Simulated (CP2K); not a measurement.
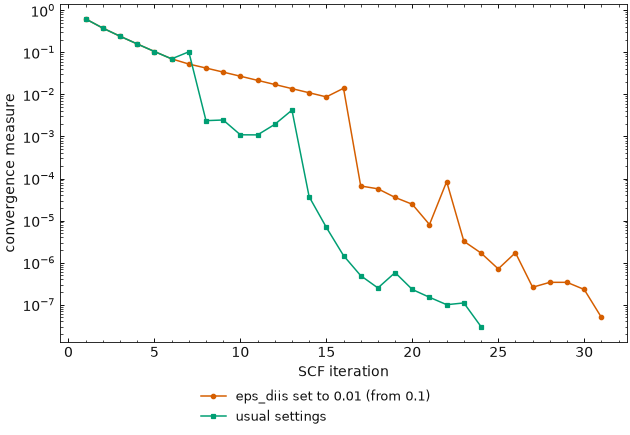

Two SCF runs that differ in one setting.
The run: C2H3ClFNSi (SMILES F[Si]1(Cl)CC=N1), by CP2K, RHF PDG.

Which runs converged, and in how many iterations?

“usual settings” converged in 24 iterations. “eps_diis set to 0.01 (from 0.1)” converged in 31 iterations. CP2K mixes the density linearly, with weight alpha, until the error falls below EPS_DIIS, and only then turns to DIIS. That happens at step 7 with the usual settings and at step 16 in the changed run. Both end at the same energy within 1 meV.

Time and hardware: two timed runs behind this (inputs of 9 atoms) took 0.22 s of wall time each, on one thread of Arm Neoverse V2. The hosts were shared with other jobs, which can slow a run.
